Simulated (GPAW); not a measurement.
# Charge redistribution in Sb

Sb (space group R3̄m, No. 166), a = 4.388 Å and c = 11.413 Å. The map shows the electron density less that of free, spherical, neutral atoms set at the same places, in a plane through a Sb atom and its nearest neighbour. It comes from a PBE density from GPAW (a 450 eV cutoff and 5 × 5 × 5 k-points). The cell and the atoms were relaxed with PBE first. Orange marks more electrons than in the free atoms, purple fewer; grey discs hide the 0.65 Å about each nucleus in or near the plane.

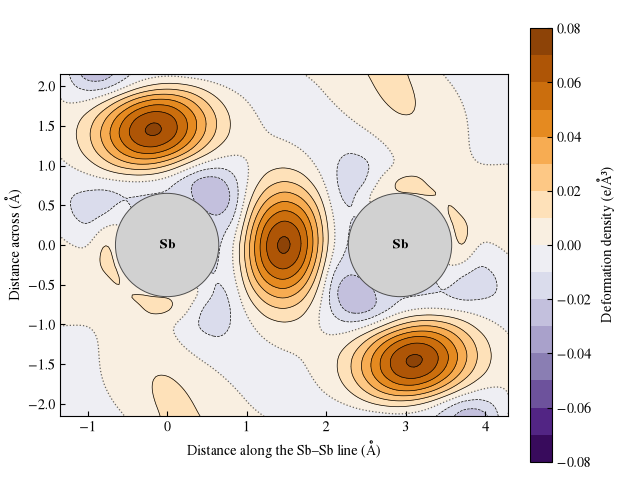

The two atoms are 2.94 Å apart, and the deformation density between them is highest about halfway, at 0.077 e/Å³. In the whole cell, more than half an ångström from the nuclei, the deformation density runs from −0.047 to 0.077 e/Å³.

Unless a measurement is named, the values are calculated.

The run (GPAW, SCF and density, PBE, Sb, 2 atoms, k-mesh 5×5×5, cutoff 450 eV) took 4.8 s on 4 MPI ranks of Arm Neoverse V2, shared host.
